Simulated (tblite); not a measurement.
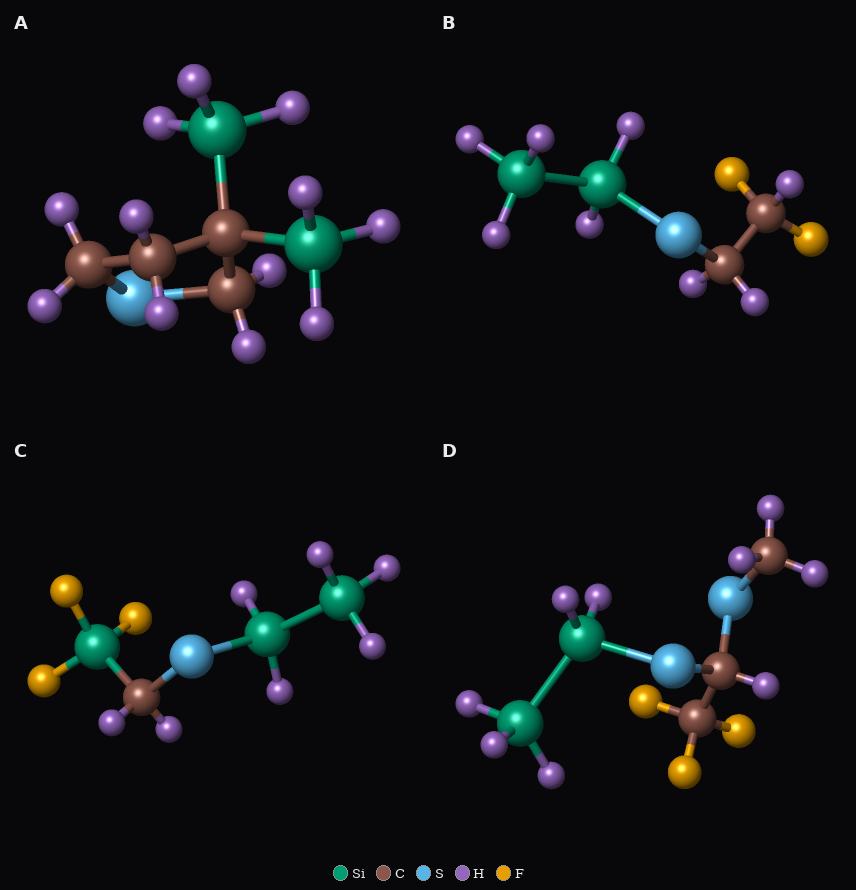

Figure made from data computed with tblite.

**Match each picture to its SMILES.**
(1) CS[C@@H](S[SiH2][SiH3])C(F)(F)F
(2) F[Si](F)(F)CS[SiH2][SiH3]
(3) [SiH3]C1([SiH3])CCSC1
(4) FC(F)CS[SiH2][SiH3]

A is (3), B is (4), C is (2), D is (1).

Cost: 4 timed runs behind this (inputs of 15 to 19 atoms) needed 0.94 to 2.1 s of wall time each, on one thread of Arm Neoverse N1. The hosts were shared with other jobs, which can slow a run.
